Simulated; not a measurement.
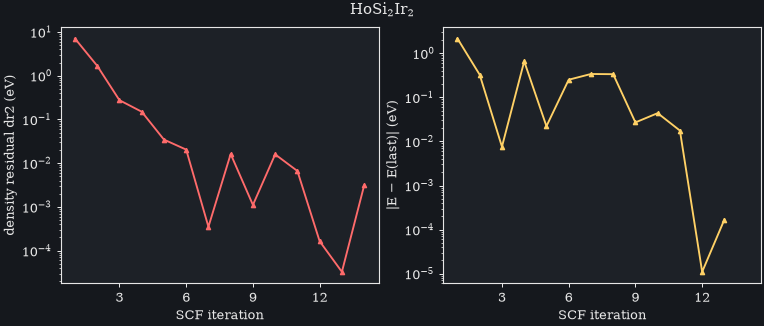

The plot shows the SCF iterations of a calculation: density residual dr2, distance of the Harris–Foulkes energy from its last value.

Program: an electronic-structure code.

```
crystal:
  lattice:
    - [-2.0551913523, 2.0551913523, 5.0351950882]
    - [2.0551913523, -2.0551913523, 5.0351950882]
    - [2.0551913523, 2.0551913523, -5.0351950882]
  atoms:
    - { symbol: Ho, position: [0.0, 0.0, 0.0], spin: 3.65, spin_axis: [0.0, 0.0, 1.0] }
    - { symbol: Ir, position: [0.75, 0.25, 0.5] }
    - { symbol: Ir, position: [0.25, 0.75, 0.5] }
    - { symbol: Si, position: [0.3777031394, 0.3777031394, 0.0] }
    - { symbol: Si, position: [0.6222968606, 0.6222968606, 0.0] }
basis:
  ecutwfc: 420
  ecutrho_ratio: 4
kpoints:
  mp_grid: { grid: [10, 10, 10] }
hamiltonian:
  xc: pbe
scf:
  occupations: { method: gaussian, width: 0.05 }
output:
  forces: true
  stress: true
  eigenvalues: true
  populations: true
magnetization:
  noncollinear: true
  spin_orbit: true
relax:
  f_tol: 0.01
  max_steps: 40
  cell: { stress_tol: 0.1, fix: [volume] }
```

Run as:
```bash
dft run input.yaml --threads 4 --pin off --max-ram 7168MiB --backend cpu --events-out ev --progress --plain --runs-dir out
```

Question: Did the calculation converge?

Answer: It was still iterating, at step 14, when the time limit ended it. The residual wanders between about 3 × 10⁻⁵ and 0.016 over the last 7 steps, with no lasting fall. From the first spectrum the program read the system as a metal and chose the Kerker preconditioner.

Question: Read the residual at the first and at the last step drawn.

Answer: It starts near 7 and ends near 3 × 10⁻³ eV.

The PBE fixed-volume relaxation with spin-orbit coupling behind this (5 atoms in its input) was stopped at its time limit after 2.6 min of wall time on 4 threads of Arm Neoverse V2, with a peak memory of 1.6 GiB. The host was shared, and the program was a development build.
